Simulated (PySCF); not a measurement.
System: C₄H₁₂N₂O₂Si.

```xyz
21

C    -3.2537   -0.5617   -0.9325
C    -2.5656    0.4238    0.0056
N    -1.1340    0.2267    0.0323
C    -0.4418   -0.1202    1.1334
O    -0.9735   -0.2761    2.2228
Si    1.4371   -0.3614    0.9536
N     2.1476    0.7910    2.0220
O     1.7412   -0.0058   -0.6070
C     2.9969    0.0543   -1.2159
H    -2.8950   -0.4342   -1.9520
H    -3.0517   -1.5826   -0.6184
H    -4.3281   -0.3981   -0.9199
H    -2.9105    0.2798    1.0321
H    -2.7884    1.4517   -0.3035
H    -0.6239    0.3283   -0.8301
H     1.8256   -1.7544    1.2183
H     1.6816    0.9312    2.9047
H     3.1469    0.8079    2.1599
H     3.5873    0.8705   -0.7948
H     2.8507    0.2275   -2.2826
H     3.5424   -0.8812   -1.0738
```

Geometry: GFN2-xTB.

Level of theory: PySCF 2.14.0, PBE0/pcSseg-1, SCF density, gas phase, non-relativistic.

Question: What can the converged electron density and electron localisation function tell about the bonding?

Answer: C–O (1.22 Å): ρ at the midpoint is about 3.2 e/Å³; the ELF peaks at about 0.85 between the atoms; a short, multiple covalent bond.
C–N (1.35 Å): ρ at the midpoint is about 2.4 e/Å³; the ELF peaks at about 0.90 between the atoms; localised, covalent bonding.
Si–O (1.63 Å): ρ is about 1.2 e/Å³ halfway; the ELF peaks at about 0.85 between the atoms: a shared but strongly polarised pair.
C–Si (1.90 Å): the density is about 0.97 e/Å³ at the midpoint; the ELF peaks at about 1 between the atoms; a shared electron pair.

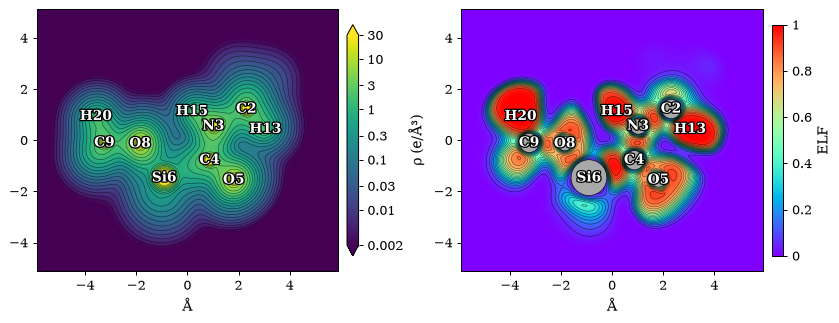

Computed electron density and electron localisation function on the plane of atoms N3, C4 and Si6, in this order. Grey discs cover the atomic cores in the ELF map. 

The PBE0/pcSseg-1 NMR shielding run behind this (21 atoms in its input) took 2.2 min (wall time) on one thread of Intel Xeon at 2.5 GHz, with a peak memory of 0.98 GiB. The host was shared, so the time is rough.
